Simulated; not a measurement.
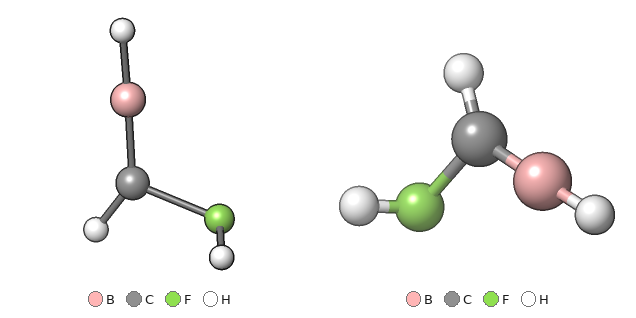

Source: calculation with the program.

Both panels show the same species.

State: charge +1, singlet.

Question: Give the formula.

Answer: CH3BF(+), 6 atoms: 1 carbon, 3 hydrogen, 1 boron and 1 fluorine.

Question: How many bonds of each kind are drawn?

Answer: 1 C–B, 1 C–F, 1 B–H, 1 C–H, 1 F–H. Sticks follow a distance rule.

Run time: the PBE0-D4/def2-TZVP run behind this (6 atoms in its input) took 23 s (wall time) on 2 threads of Arm Neoverse N1. The host was shared with other jobs. The program was a development build.
